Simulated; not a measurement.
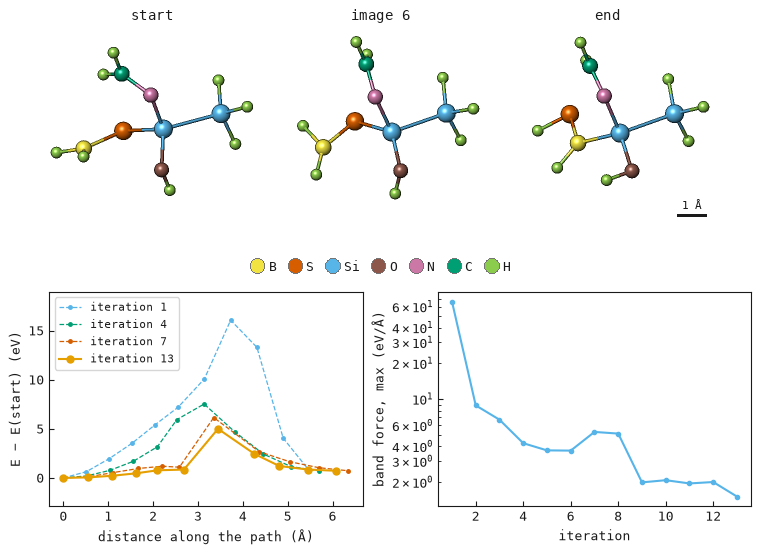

NEB run on CH$_{8}$BNOSSi$_{2}$. Images are numbered from 0 (start) to 10 (end). The plot follows the band through its iterations. Style: ball-and-stick. Shown from a free direction.

Theory: UKS r2SCAN/STO-3G. Run with 9 movable images; climbing image; force threshold 0.05 eV/Å; iteration limit 13; optimiser L-BFGS; starting path through a guess of the saddle point.

> Judge this run.

The result isn't final. The band hadn't converged when the run stopped after 13 iterations. The largest component of the band force went from 66 to 1.5 eV/Å. The barrier read from it is provisional: over the last two iterations the highest image moved from 5.26 eV to 5.00 eV. The first iteration put the highest image at 16.07 eV. The highest point, image 6, lies 5.00 eV above the start and 4.27 eV above the end; the end is at +0.73 eV relative to the start.

Limits of the set-up: STO-3G is a minimal basis, so the numbers are rough.

The r2SCAN/STO-3G path search behind this (15 atoms in its input) lasted 16 min of wall time on 2 threads of Arm Neoverse V1, with a peak memory of 0.24 GiB. The host was shared, and the program was a development build.
